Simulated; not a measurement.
# Layer-resolved density of states of four layers of 1T-PtSSe

The density of states of four layers of 1T-PtSSe, projected onto the atoms of each layer (PBE-D3(BJ), 18 × 18 k-points in the plane). Symbols along the top name the layers, the dashed line is the Fermi level. The brightest or darkest 1 % of values share one colour.

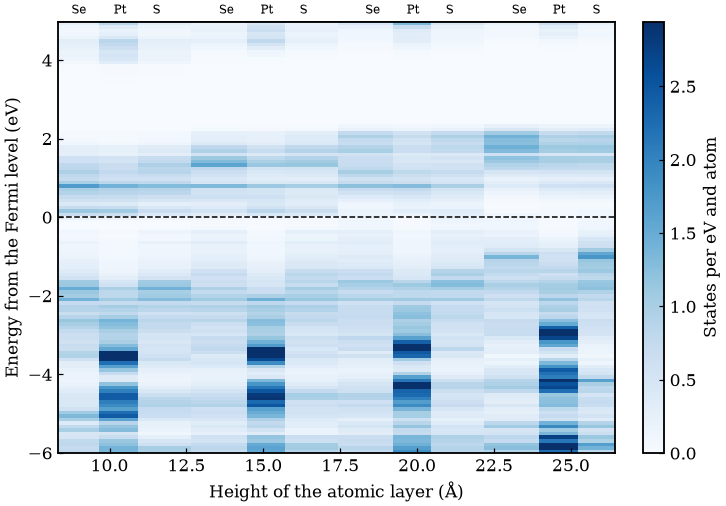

Within 1 eV of the Fermi level the Se layer at 9.0 Å has the most states, 0.49 per eV and atom, and the Pt layer at 24.6 Å the fewest, 0.21. Spin–orbit coupling is left out. The sheet is a model: the run doesn't tell whether it can be made.

Unless a measurement is named, the values are calculated.

Measured cost: 51 s on 4 threads of Intel Xeon Platinum 8559C (Emerald Rapids), shared host (SCF, bands and DOS, PBE-D3(BJ), PtSeS, 12 atoms, k-mesh 18×18×1, cutoff 420 eV).
